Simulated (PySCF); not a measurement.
# C₂H₄FGeN₃ (SMILES Fc1c[n]([GeH3])nn1): what the fields show

```xyz
11

F     3.3156   -0.2471    0.0775
C     2.0355    0.0771   -0.0355
C     0.9362   -0.6871    0.2969
N    -0.1084    0.1097   -0.0101
Ge   -1.9566   -0.0049   -0.0113
N     0.3475    1.2688   -0.4937
N     1.6258    1.2585   -0.5125
H     0.8287   -1.6704    0.7040
H    -2.3425   -0.6186   -1.3163
H    -2.3655    1.4102    0.1381
H    -2.3109   -0.8936    1.1369
```

Geometry: GFN2-xTB.

These are results of CAM-B3LYP/def2-SVPD, SCF density, gas phase in PySCF, not measurements.

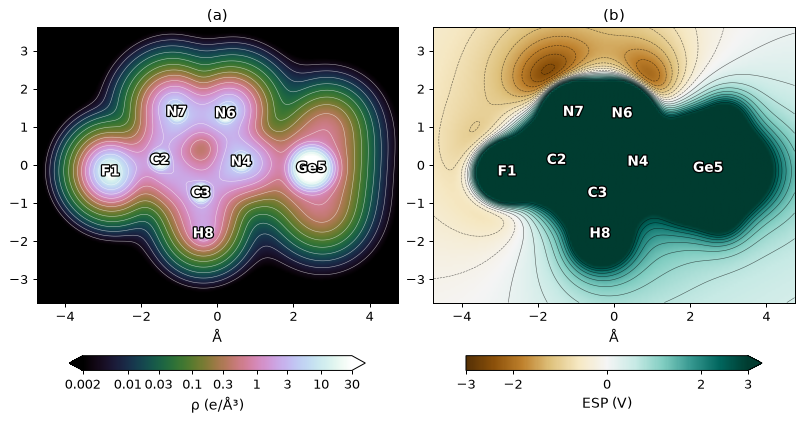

Figure 1. (a) total electron density; (b) molecular electrostatic potential on the plane of atoms F1, C2 and C3.

**Describe what can be read from this map.**

- The section cuts through F, C, N, Ge and H sites.
- N–N (1.28 Å): ρ at the midpoint is about 3 e/Å³.
- C–F (1.33 Å): the density is about 2.4 e/Å³ at the midpoint.
- C–N (1.34 Å): the density is about 2.5 e/Å³ at the midpoint.
- C–C (1.38 Å): the density is about 2.1 e/Å³ at the midpoint.
- Ge–N (1.85 Å): the density is about 0.92 e/Å³ at the midpoint.
- In this plane, outside the dense part of the molecule, the potential is most negative (−2.5 V) near N7.

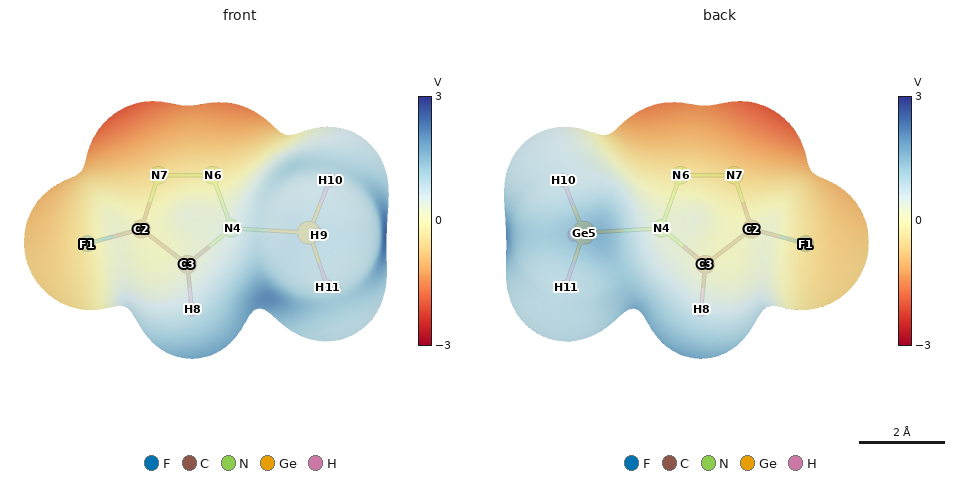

Figure 2. The molecular electrostatic potential painted on the density surface at 0.002 e/bohr³, seen from the front and from behind; the colour scale runs from red (negative) to blue (positive).

**Where is the surface potential most negative and most positive?**

The most negative region (about −1.9 V) lies over N7, the most positive (about +2.4 V) over Ge5. N7 is a likely acceptor of a hydrogen bond.

**What dipole moment does the calculation give?**

Its dipole moment is 5.40 D.

Timing: the TDDFT CAM-B3LYP/def2-SVPD run behind this (11 atoms in its input) took 1.8 min on one thread (processor not recorded).
